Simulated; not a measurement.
**Two runs on C2H6F2Ge**

System: C2H6F2Ge, SMILES [CH3][GeH]([F])[CH2]F.
Method of run 1: RKS wB97X-V/def2-TZVPP.

The geometry comes from this level: PBE0-D4/def2-TZVP. Text and figures count atoms from 1; the logs count them from 0 in places.

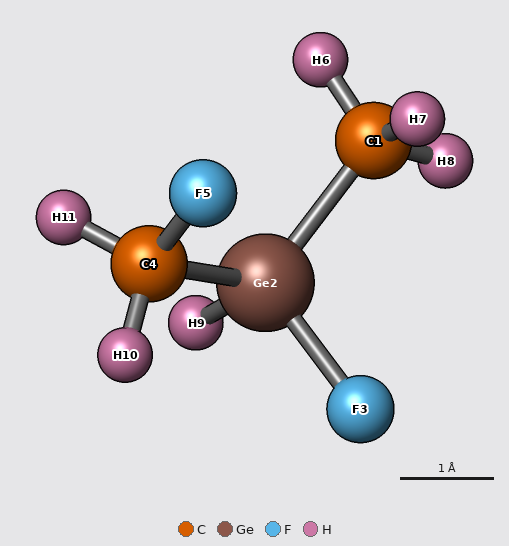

Figure 1. The structure (ball-and-stick view, seen at a tilt; atoms are numbered from 1 in the order of the input). Sticks mark near contacts. Bond lengths as drawn: C–F 1.39 Å, C–Ge 1.93 to 1.97 Å, C–H 1.09 Å, F–Ge 1.75 Å and Ge–H 1.54 Å.

## Input, run 1
```yaml
crystal:
  periodic: [false, false, false]
  atoms:
    - {symbol: C, position_ang: [-1.014959, 1.061198, -0.754327]}
    - {symbol: Ge, position_ang: [0.247368, -0.393794, -0.590288]}
    - {symbol: F, position_ang: [1.742137, 0.149698, -1.318826]}
    - {symbol: C, position_ang: [0.685867, -0.807862, 1.284468]}
    - {symbol: F, position_ang: [0.626429, 0.341806, 2.057260]}
    - {symbol: H, position_ang: [-1.994797, 0.756744, -0.382258]}
    - {symbol: H, position_ang: [-0.664105, 1.910537, -0.167860]}
    - {symbol: H, position_ang: [-1.108603, 1.357822, -1.799085]}
    - {symbol: H, position_ang: [-0.132143, -1.674525, -1.358239]}
    - {symbol: H, position_ang: [1.696073, -1.221238, 1.352226]}
    - {symbol: H, position_ang: [-0.018068, -1.537284, 1.697630]}
basis:
  gaussian: {orbitals: def2-TZVPP}
hamiltonian: {xc: {name: wB97X-V}}
output: {orbitals: {seedname: orbitals}}
```

Command:
```bash
dft run in.yaml --threads 4 --pin off --events-out ev --progress --plain --max-ram 10444MiB
```

Hardware: 4 threads of Arm Neoverse V1, 23 GiB of memory available, shared host.

## Output (run 1)
```
Functional definition: wB97X-V
  parameter omega = 0.3/bohr
  parameter cx = 0.167
  parameter cx1 = 0.603
  parameter cx2 = 1.194
  parameter css0 = 0.556
  parameter css1 = -0.257
  parameter cos0 = 1.219
  parameter cos1 = -1.850
  parameter b = 6.0
  parameter c = 0.01
  exchange = spin_sum(e_x_unif_sr(omega)*poly(b97_u_x, 1 - cx, cx1, cx2)) + cx*exact_x_sr(omega) + exact_x_lr(omega)
  correlation = spin_sum(e_c_pw_same_spin*poly(b97_u_same, css0, css1))
      + integral(e_c_pw_opposite_spin*poly(b97_u_opposite, cos0, cos1)) + vv10(b, c)
1415 factors; their error is unknown
318 factors; integrals over basis functions are off by at most 7.3e-6 eV
mean field evaluation 1: about -64115.6991 eV, gradient 5.3e1 eV
mean field evaluation 2: about -64116.4491 eV, gradient 5.6e1 eV
mean field evaluation 4: about -64120.4721 eV, gradient 1.9e0 eV
mean field evaluation 8: about -64120.4878 eV, gradient 4.5e-2 eV
mean field evaluation 16: about -64120.6644 eV, gradient 7.2e-5 eV
mean field -64120.66436132 eV, -2356.3909527314 hartree, gradient 7.2e-5 eV, S^2 0.000000; 0 other end points of the search recorded, 0 dependent functions left out
reference -64120.66435940 eV, -2356.3909526608 hartree; 34, 34 occupied and 222, 222 virtual orbitals, 1415 factors
Total energy: -64120.66435940 eV, -2356.3909526608 hartree
```

The input of run 2 differs as follows (lines with − go, lines with + come):
```diff
-hamiltonian: {xc: {name: wB97X-V}}
+hamiltonian: {xc: pbe0, dispersion: d4}
```

Predict how the results change.

The total energies belong to different models, so their difference says nothing on which is more stable or more accurate. The HOMO goes from −10.84 to −8.46 eV. The LUMO goes from 2.65 to 0.64 eV. On the same kind of shared host run 2 took about 0.42 times as long.

## Output (run 2)
```
Functional definition: PBE0
  parameter a = 0.25
  parameter kappa = 0.804
  parameter beta = 0.06672455060314922
  exchange = (1 - a)*pbe_x(kappa = kappa, mu = beta*pi^2/3) + a*exact_x
  correlation = pbe_c(beta = beta)
1427 factors; their error is unknown
mean field evaluation 1: about -64105.0000 eV, gradient 6.6e1 eV
mean field evaluation 2: about -64100.6614 eV, gradient 8.3e1 eV
mean field evaluation 4: about -64112.9009 eV, gradient 3.9e0 eV
mean field evaluation 8: about -64112.9247 eV, gradient 4.2e-2 eV
mean field evaluation 16: about -64113.2054 eV, gradient 1.0e-4 eV
mean field -64113.20544895 eV, -2356.1168427574 hartree, gradient 1.3e-5 eV, S^2 0.000000; 0 other end points of the search recorded, 0 dependent functions left out
reference -64113.20547851 eV, -2356.1168438438 hartree; 34, 34 occupied and 222, 222 virtual orbitals, 1427 factors
Total energy: -64113.36952133 eV, -2356.1228723063 hartree
```

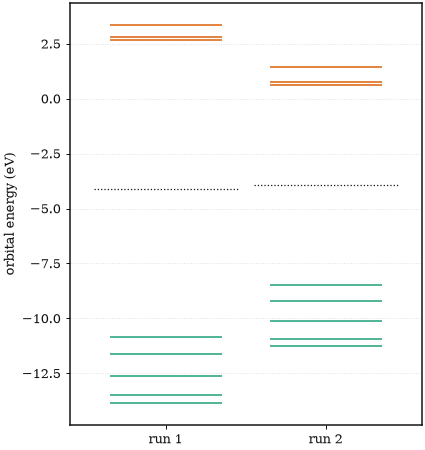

Figure 2. The five highest filled and three lowest empty orbital energies of the two runs; the dotted lines part filled from empty levels. The HOMO–LUMO gap is 13.49 eV in run 1 and 9.10 eV in run 2.

## The two runs side by side

```csv
quantity,run 1,run 2
outcome,converged,converged
total energy (hartree),−2356.390953,−2356.122872
HOMO (eV),−10.84,−8.46
LUMO (eV),2.65,0.64
basis functions,256,256
wall time (shared host),10 s,4.2 s
```
